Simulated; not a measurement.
# 1 ML Ni on Cu(111), fcc site, 1 substrate layers: parallel and opposed starts

Aim: find out whether 1 ML Ni on Cu(111), fcc site, 1 substrate layers carries moments, and which collinear order costs least.

Calculated with an electronic-structure code; PBE; plane-wave spin-polarised DFT, collinear, PAW, self-consistent single point; PAW set soft_1.

## 1. Set-up

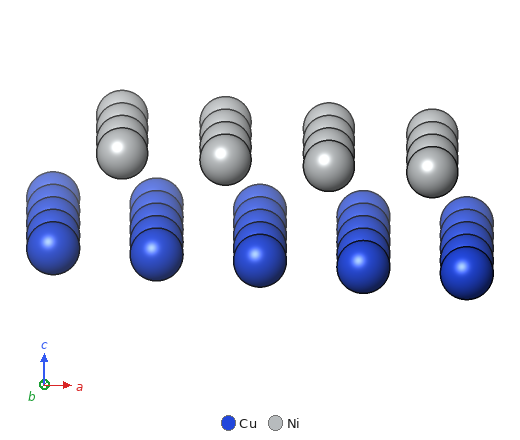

The cell as given, nearly edge on (copper blue, nickel light grey). 4×4×1 cells are drawn. Some periodic images of atoms are drawn too.

The cell holds 2 atoms: 1 Cu and 1 Ni. Cell: a = 2.556 Å, b = 2.556 Å, c = 16.040 Å, α = 90.0°, β = 90.0°, γ = 120.0°. pseudomorphic film on the measured substrate lattice, hard-sphere layer spacings, unrelaxed, 14 A of vacuum. Vacuum lies along c.

## 2. Start 1: ferro +

The first start has every moment pointing the same way.

input.yaml reads:

```yaml
crystal:
  lattice:
    - [2.556191, 0.0, 0.0]
    - [-1.278096, 2.213726, 0.0]
    - [0.0, 0.0, 16.040286]
  atoms:
    - { symbol: Cu, position: [0.0, 0.0, 0.436401] }
    - { symbol: Ni, position: [0.666667, 0.333333, 0.563599], spin: 1.0 }
magnetization:
  spin_polarized: true
kpoints:
  mp_grid: { grid: [16, 16, 1] }
hamiltonian:
  xc: pbe
  pseudopotentials: { kind: paw, paw: { folder: soft_1 } }
scf:
  occupations: { method: fermi_dirac, width: 0.05 }
  lower_state_search: "off"
checkpoint:
  write: ground.run
  compress: false
  write_wavefunctions: false
  write_every: 100000
```

Run with:

```bash
> dft run input.yaml --threads 4 --pin off --max-ram 8192MiB --backend cpu --events-out ev --progress --plain --runs-dir out
```

Numbers of over 12 decimals in the logs are rounded to 6 here.

Log:

```text
Warning: the atoms were moved onto the symmetric positions of the space group found under crystal.symmetry.tolerance 1.0e-5 (fractional; no operation is sought that the atoms, as they stand in a round, miss by more than twice it, and no atom is moved by as much as it), and the run uses the moved positions. Before a round's move an operation carried an atom to 1.28e-6 Å from where it should land, the largest such dist [...]
Engine: dft, x86_64-unknown-linux-gnu
Pseudopotentials: kind: paw
Pseudopotential: Cu, paw, valence charge 19, recommended cutoff 420 eV (normal), soft_1/Cu.paw
Pseudopotential: Ni, paw, valence charge 18, recommended cutoff 420 eV (normal), soft_1/Ni.paw
Functional definition: PBE
  parameter kappa = 0.804
  parameter beta = 0.066725
  exchange = pbe_x(kappa = kappa, mu = beta*pi^2/3)
  correlation = pbe_c(beta = beta)
Crystal: 2 atoms, lattice volume = 90.767 Å³
Basis set: ecut = 420 eV, 1787 PW (Γ)
Bands: 23, of which v1, the nominal top of the filled ones, is band 19 counted from 1 (18 counted from 0)
Symmetry: 6 space group operations
Space group: P3m1 (ITA 156), of the structure as read, at distance tolerance 4.5e-5 Å
Magnetic group: BNS 156.49 (UNI 1279), of the structure as read, at distance tolerance 4.5e-5 Å
k-points: 30 of 256 (time reversal used)
Non-local potential: Cu, projectors of the file, l = 0: 3, l = 1: 2, l = 2: 3, l = 3: 1
Non-local potential: Ni, projectors of the file, l = 0: 3, l = 1: 2, l = 2: 3, l = 3: 1
PAW form: soft (Blöchl's): semilocal exchange-correlation on the pseudo side does not see the compensation charge
PAW one-centre angular grid: Cu, 590 points (default); XC on 64 Gauss nodes
PAW one-centre angular grid: Ni, 590 points (default); XC on 64 Gauss nodes
Initial density: superposition of atomic densities (neutral atoms: chi_scale 0, normalization atom)
Starting moments: Σ|m| = 1 μB on 1 of 2 sites
Initial wavefunctions: pseudopotential atomic-orbital guess
Functional: x = pbe(κ = 0.804, μ = 0.219515), c = pbe(β = 0.066725)
SCF iter   1: F=—  HF=-12469.088659 eV  |F-HF|=—  |Δ(HF+E_count)|=         —  Δρ=1.78e-1 (↑1.32e-1 ↓1.78e-1)  dr2=1.04e2  dr2_m=1.67e0  M=0.075 μB ∫|m|=0.101 μB  β_m=0.30  ethr=3.10e-3  ⟨swp⟩=7.2  Hψ=6904  notcnv=0
preconditioner: auto → LDOS  [metal: Δε(μ)=0.010 eV  Ē_g=7.729 eV  σ=0.050 eV  W_gap=0.05  n_scr=10 (ndim 8)  ℏωp=17.9 eV  f_vac=0.653  D(μ)=3.82/eV (n_scr^D=14)]
spin=Collinear: LDOS preconditioning applied to the charge; magnetization (m = ρ↑ − ρ↓) channel mixes plain (no charge-response kernel on spin).
SCF iter   2: F=—  HF=-12464.413364 eV  |F-HF|=—  |Δ(HF+E_count)|=    4.68e0  Δρ=3.73e-2 (↑3.73e-2 ↓3.71e-2)  dr2=1.04e1  dr2_m=1.27e-1  M=0.401 μB ∫|m|=0.467 μB  β_m=0.30  ethr=3.10e-3  ⟨swp⟩=3.2  Hψ=3414  notcnv=0  defer=6
SCF iter   3: F=—  HF=-12463.804768 eV  |F-HF|=—  |Δ(HF+E_count)|=   6.09e-1  Δρ=3.22e-2 (↑2.27e-2 ↓3.22e-2)  dr2=3.94e0  dr2_m=8.96e-2  M=0.324 μB ∫|m|=0.432 μB  β_m=0.30  ethr=3.10e-3  ⟨swp⟩=2.1  Hψ=2682  notcnv=0  defer=12
SCF iter   4: F=—  HF=-12463.680519 eV  |F-HF|=—  |Δ(HF+E_count)|=   1.24e-1  Δρ=1.31e-2 (↑1.31e-2 ↓1.28e-2)  dr2=4.67e-1  dr2_m=1.26e-3  M=0.452 μB ∫|m|=0.546 μB  β_m=1.00  ethr=3.10e-3  ⟨swp⟩=2.1  Hψ=1742  notcnv=0  defer=12
SCF iter   5: F=—  HF=-12463.654930 eV  |F-HF|=—  |Δ(HF+E_count)|=   2.56e-2  Δρ=4.43e-3 (↑4.43e-3 ↓4.04e-3)  dr2=4.67e-2  dr2_m=2.67e-4  M=0.427 μB ∫|m|=0.544 μB  β_m=0.30  ethr=1.26e-3  ⟨swp⟩=2.3  Hψ=2134  notcnv=0  defer=10
SCF iter   6: F=—  HF=-12463.677722 eV  |F-HF|=—  |Δ(HF+E_count)|=   2.28e-2  Δρ=2.44e-3 (↑2.22e-3 ↓2.44e-3)  dr2=6.08e-3  dr2_m=1.02e-3  M=0.413 μB ∫|m|=0.531 μB  β_m=0.30  ethr=1.26e-4  ⟨swp⟩=3.0  Hψ=2155  notcnv=0  defer=10
Mixer restart at iter 6: flushing history
spin-set hold released at iteration 6 (site moments contracting): the magnetisation degrees of freedom join the quasi-Newton model from the next iteration; the mixer history was flushed
SCF iter   7: F=—  HF=-12463.684442 eV  |F-HF|=—  |Δ(HF+E_count)|=   6.72e-3  Δρ=1.92e-3 (↑1.92e-3 ↓1.48e-3)  dr2=4.91e-3  dr2_m=6.24e-4  M=0.413 μB ∫|m|=0.530 μB  β_m=0.59  ethr=1.64e-5  ⟨swp⟩=2.4  Hψ=2242  notcnv=0  defer=10
SCF iter   8: F=—  HF=-12463.692985 eV  |F-HF|=—  |Δ(HF+E_count)|=   8.54e-3  Δρ=1.85e-3 (↑9.55e-4 ↓1.85e-3)  dr2=1.89e-3  dr2_m=7.44e-4  M=0.400 μB ∫|m|=0.517 μB  β_m=0.63  ethr=1.33e-5  ⟨swp⟩=2.8  Hψ=2340  notcnv=0  defer=10
SCF iter   9: F=—  HF=-12463.694710 eV  |F-HF|=—  |Δ(HF+E_count)|=   1.73e-3  Δρ=6.45e-4 (↑6.22e-4 ↓6.45e-4)  dr2=1.97e-4  dr2_m=3.09e-4  M=0.394 μB ∫|m|=0.509 μB  β_m=0.82  ethr=5.10e-6  ⟨swp⟩=3.2  Hψ=2661  notcnv=0  defer=10
SCF iter  10: F=—  HF=-12463.694909 eV  |F-HF|=—  |Δ(HF+E_count)|=   1.99e-4  Δρ=8.24e-4 (↑4.53e-4 ↓8.24e-4)  dr2=7.37e-4  dr2_m=1.34e-4  M=0.390 μB ∫|m|=0.503 μB  β_m=0.84  ethr=5.33e-7  ⟨swp⟩=2.6  Hψ=2733  notcnv=0  defer=10
SCF iter  11: F=—  HF=-12463.694832 eV  |F-HF|=—  |Δ(HF+E_count)|=   7.71e-5  Δρ=5.83e-4 (↑2.45e-4 ↓5.83e-4)  dr2=3.73e-4  dr2_m=3.00e-5  M=0.385 μB ∫|m|=0.495 μB  β_m=0.77  ethr=5.33e-7  ⟨swp⟩=2.0  Hψ=2634  notcnv=0  defer=10
SCF iter  12: F=—  HF=-12463.694815 eV  |F-HF|=—  |Δ(HF+E_count)|=   1.71e-5  Δρ=1.90e-4 (↑1.90e-4 ↓1.61e-4)  dr2=9.25e-5  dr2_m=6.95e-6  M=0.385 μB ∫|m|=0.495 μB  β_m=0.66  ethr=5.33e-7  ⟨swp⟩=2.1  Hψ=2198  notcnv=0  defer=10
SCF iter  13: F=—  HF=-12463.694808 eV  |F-HF|=—  |Δ(HF+E_count)|=   6.89e-6  Δρ=3.34e-5 (↑1.48e-5 ↓3.34e-5)  dr2=2.30e-6  dr2_m=2.20e-7  M=0.385 μB ∫|m|=0.493 μB  β_m=0.68  ethr=2.50e-7  ⟨swp⟩=2.0  Hψ=2026  notcnv=0  defer=10
SCF iter  14: F=—  HF=-12463.694810 eV  |F-HF|=—  |Δ(HF+E_count)|=   2.43e-6  Δρ=1.35e-5 (↑9.71e-6 ↓1.35e-5)  dr2=2.47e-7  dr2_m=3.84e-8  M=0.385 μB ∫|m|=0.493 μB  β_m=0.83  ethr=6.22e-9  ⟨swp⟩=2.0  Hψ=1879  notcnv=0  defer=10
iter 15 did not close the SCF: its close was put off for a magnetic moment that had not settled (scf_convergence_deferred on its scf_iter line)
SCF iter  15: F=-12463.694811 eV  HF=-12463.694811 eV  |F-HF|=4.76e-9  |Δ(HF+E_count)|=   1.01e-6  Δρ=5.81e-6 (↑1.42e-6 ↓5.81e-6)  dr2=1.10e-8  dr2_m=7.03e-9  M=0.385 μB ∫|m|=0.493 μB  β_m=0.82  ethr=2.70e-10  ⟨swp⟩=2.9  Hψ=3025  notcnv=0
SCF iter  16: F=-12463.694811 eV  HF=-12463.694811 eV  |F-HF|=1.25e-8  |Δ(HF+E_count)|=  6.58e-10  Δρ=4.03e-6 (↑4.03e-6 ↓3.52e-6)  dr2=2.90e-8  dr2_m=3.12e-10  M=0.385 μB ∫|m|=0.493 μB  ethr=2.96e-11  ⟨swp⟩=1.4  Hψ=4297  notcnv=0
SCF 1 converged in 16 iterations: F = -12463.694811 eV  dr2 = 2.90e-8
  greatest PAW one-centre occupation: 1.001 electrons in one spin orbital (limit 2), on the Ni atom at site 1 (counted from 0), in its partial waves of l = 1
SCF converged after 16 iterations
Magnetization: 0.3851 μB (18.6925 up, 18.3075 down)
Absolute magnetization: 0.4976 μB (∫|ρ↑−ρ↓|, with the PAW one-centre terms)
Spin contamination: 0.0137 ħ² per cell (⟨S²⟩ above its minimum at these occupations)
Per-site moments (μB) at R_I (Å): [(-0.00834417, 1.038716), (0.431765, 1.038716)]
Free energy (F): -12463.694811 eV
Harris-Foulkes:  -12463.694811 eV  (|F-HF|=1.25e-8)
Internal energy: -12463.675756 eV  (E = F + TS)
E sigma→0 (E₀):  -12463.685284 eV
Entropy (-TS):   -0.019056 eV (-9.528 meV/atom)
Fermi energy:    0.556902 eV
--- Per-component energies (eV) ---
  E_band       = -1245.175261
  E_kinetic    = 598.284299
  E_local      = -42075.506885  (includes V_loc(G=0)·N_el)
  E_nonlocal   = 777.818763
  E_hartree    = 20517.284648
  E_xc         = -178.676348
  E_vxc        = -230.312510  (∫ρ·V_xc dr)
  E_paw        = -3476.925033  (= ΣΔE_a)
  E_vpaw       = -1350.046066  (= ΣTr[D̂ρ^β])
  E_aug_tail   = 0.001788  (compensation charges beyond the density's cutoff)
  E_ewald      = 11374.043013
  E_smearing   = -0.019056  (= −TS)
  E_closure    = -0.000000  (closes the sum)
  Σ components = -12463.694811   (vs F -12463.694811, Δ=0.00e0)
```

Elapsed: 4.5 s, on 4 threads of Intel Xeon Platinum 8488C (Sapphire Rapids), shared host; peak memory 0.44 GiB; 13 s of CPU time.

Site moment by atom:

| atom | site moment (μB) |
| --- | --- |
| Cu1 | -0.008 |
| Ni2 | 0.432 |

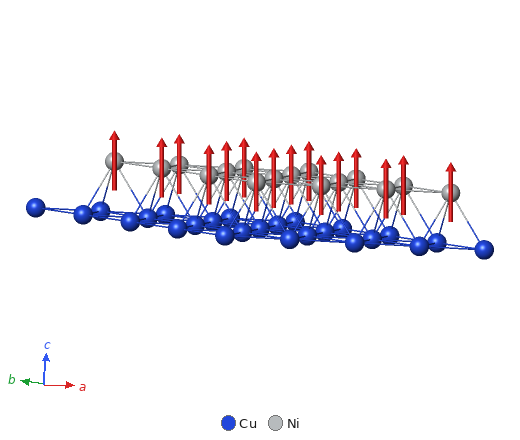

Site moment as arrows, the longest 0.432 μB. Up and down stand for the sign. Arrows give size and sign along the axis of quantisation, drawn up and down the page. 4×4×1 cells are drawn. Some periodic images of atoms are drawn too.

The run ends ferromagnetic, with moments up to 0.432 μB.

## 3. Order 2, typed as antiferro q=(0,1/2,0) +−

Wavevectors q are in fractions of the reciprocal vectors of the first cell as typed.

Opposed moments come next; the k mesh has the same density, so that energies compare.

The cell is doubled to 4 atoms to hold this order.

input.yaml, the sections that differ from step 2:

```yaml
crystal:
  lattice:
    - [2.556191, 0.0, 0.0]
    - [-2.556192, 4.427452, 0.0]
    - [0.0, 0.0, 16.040286]
  atoms:
    - { symbol: Cu, position: [0.0, 0.0, 0.436401] }
    - { symbol: Cu, position: [0.0, 0.5, 0.436401] }
    - { symbol: Ni, position: [0.666667, 0.1666665, 0.563599], spin: 1.0 }
    - { symbol: Ni, position: [0.666667, 0.6666665, 0.563599], spin: -1.0 }
kpoints:
  mp_grid: { grid: [16, 8, 1] }
# magnetization, hamiltonian, scf, checkpoint: as in step 2
```

Log:

```text
[...]
Crystal: 4 atoms, lattice volume = 181.535 Å³
Basis set: ecut = 420 eV, 3571 PW (Γ)
Bands: 46, of which v1, the nominal top of the filled ones, is band 37 counted from 1 (36 counted from 0)
Symmetry: 2 space group operations
[...]
k-points: 41 of 128 (time reversal used)
[...]
Starting moments: Σ|m| = 2 μB on 2 of 4 sites
Starting magnetic order: antiferromagnet; a translation exchanges its spin sublattices: spin-degenerate at every k-point
[...]
SCF iter   1: F=—  HF=-24938.185532 eV  |F-HF|=—  |Δ(HF+E_count)|=         —  Δρ=1.55e-1 (↑1.55e-1 ↓1.55e-1)  dr2=2.03e2  dr2_m=3.27e0  M=0.000 μB ∫|m|=0.206 μB  β_m=0.30  ethr=3.10e-3  ⟨swp⟩=9.5  Hψ=9023  notcnv=0  defer=14
[...]
SCF iter  22: F=-24927.369597 eV  HF=-24927.369597 eV  |F-HF|=2.75e-9  |Δ(HF+E_count)|=  8.73e-10  Δρ=6.65e-7 (↑6.60e-7 ↓6.65e-7)  dr2=2.93e-9  dr2_m=6.79e-11  M=0.000 μB ∫|m|=0.000 μB  ethr=1.55e-11  ⟨swp⟩=1.0  Hψ=4167  notcnv=0
WARN: the starting moments were not kept: the SCF closed with an absolute magnetisation of 1.8e-4 μB, where they sum to 2 μB in size (2 sites). That is at most 0.1 of that sum. Measured as dr2_m measures the in/out step, that magnetisation stands 3.7e-8 eV from none, at or under the dr2_threshold of 1.0e-7 eV: it is no larger than a step whose dr2_m would equal this threshold. The system may hold no moment; this SCF  [...]
SCF 1 converged in 22 iterations: F = -24927.369597 eV  dr2 = 2.93e-9
[...]
SCF converged after 22 iterations
Magnetization: 0.0000 μB (37.0000 up, 37.0000 down)
Absolute magnetization: 0.0002 μB (∫|ρ↑−ρ↓|, with the PAW one-centre terms)
[...]
Per-site moments (μB) at R_I (Å): [(-3.0986112020678457e-6, 1.038716), (3.0986112020678453e-6, 1.038716), (-8.148751250811517e-5, 1.038716), (8.148751250811516e-5, 1.038716)]
Free energy (F): -24927.369597 eV
[...]
Internal energy: -24927.321896 eV  (E = F + TS)
E sigma→0 (E₀):  -24927.345747 eV
Entropy (-TS):   -0.047701 eV (-11.925 meV/atom)
Fermi energy:    0.543326 eV
[...]
```

Wall time 11 s (4 threads); peak memory 0.76 GiB; 41 s of CPU time.

Site moment by atom:

| atom | site moment (μB) |
| --- | --- |
| Cu1 | 0.0000 |
| Cu2 | 0.0000 |
| Ni3 | -0.0001 |
| Ni4 | 0.0001 |

The run ends non-magnetic by the rule used here (no moment over 0.15 μB; the largest is 0.000), 5.01 meV an atom above the first run in free energy.

## 4. The states side by side

Lowest of the starts tried; no proof of the ground state; «order kept» is no where a typed moment turned over or fell under 0.15 μB. Ranking, by row:

| typed order | final state | order kept | energy over the lowest (meV an atom) | energy (meV a magnetic atom) | largest moment (μB) | net moment (μB a cell) | atoms |
| --- | --- | --- | --- | --- | --- | --- | --- |
| ferro + | ferromagnetic | yes | 0 | 0 | 0.432 | 0.385 | 2 |
| antiferro q=(0,1/2,0) +- | non-magnetic | no | 5.006 | 10.01 | 0 | 0 | 4 |

## 5. Results

```json
{
 "lowest state found": "ferromagnetic (typed ferro +)",
 "largest site moment in that state": "0.432 μB",
 "net moment a cell in that state": "0.39 μB",
 "next state": "non-magnetic, 10.0 meV a magnetic atom higher"
}
```

**Reading.** Of the runs that finished, the ferromagnetic state from the start «ferro +» lies lowest, with moments up to 0.432 μB, 10 meV a magnetic atom below the next, a non-magnetic state. That difference is the free energy gained by forming the moments at this smearing; at zero width it is larger. 1 of 2 starts lost or turned typed moments, so their energies belong to the state reached, not the one typed. These are free energies at a smearing of 0.05 eV; extrapolated to zero width the step to the next state is 12.4 meV a magnetic atom.

What this leaves open: Only free energies at a smearing of 0.05 eV are compared; with states at the Fermi level the differences shift at zero width. Only 2 distinct collinear end states were compared; further patterns, canted and longer-period orders are not in the ranking. The program's own search for lower states was off in the run that this rests on.

[Logs and program files are shortened in this print: banners, set-up blocks, solver, clock and traceback lines can be left out without a mark of their own.]

[Logs are printed without paths, hosts, clocks, repeated set-up lines and the standing remarks that a program may print on its own settings, such as how far it seeks lower states.]

[Hosts, paths, dates, database ids (printed as entryN), source tags and the programs' standing remarks are cut or masked in the printed files.]

[Where a cell is said to come from a database of computed structures, the database is the Materials Project.]
